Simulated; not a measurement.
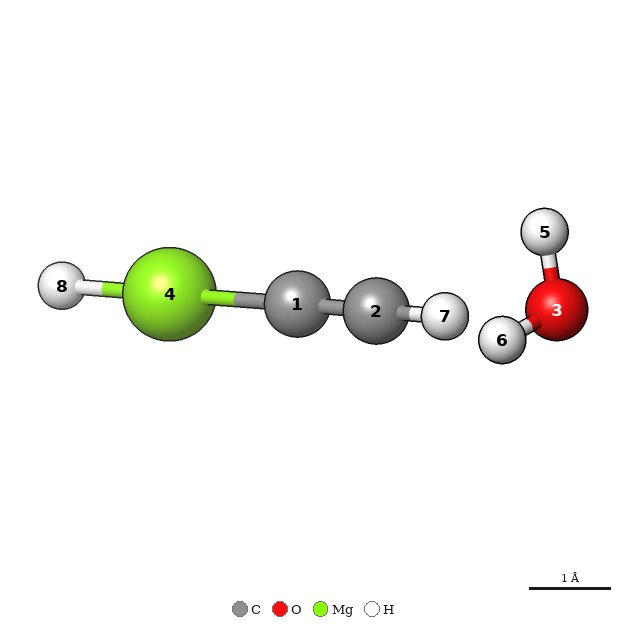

Numbered structure. The computed structure is the end point of a PBE-D4/def2-SVP optimisation. No frequency run is at hand to confirm it as a minimum.

List the bonds and their lengths.

| bond | length (Å) |
| --- | --- |
| C1–C2 | 1.239 |
| C1–Mg4 | 2.037 |
| C2–H7 | 1.093 |
| O3–H5 | 0.976 |
| O3–H6 | 0.977 |
| Mg4–H8 | 1.702 |

A run of the calculation behind this (8 atoms in its input) needed 94 s of wall time on 2 threads of AMD EPYC 7571. The host was shared with other jobs. The program was a development build.
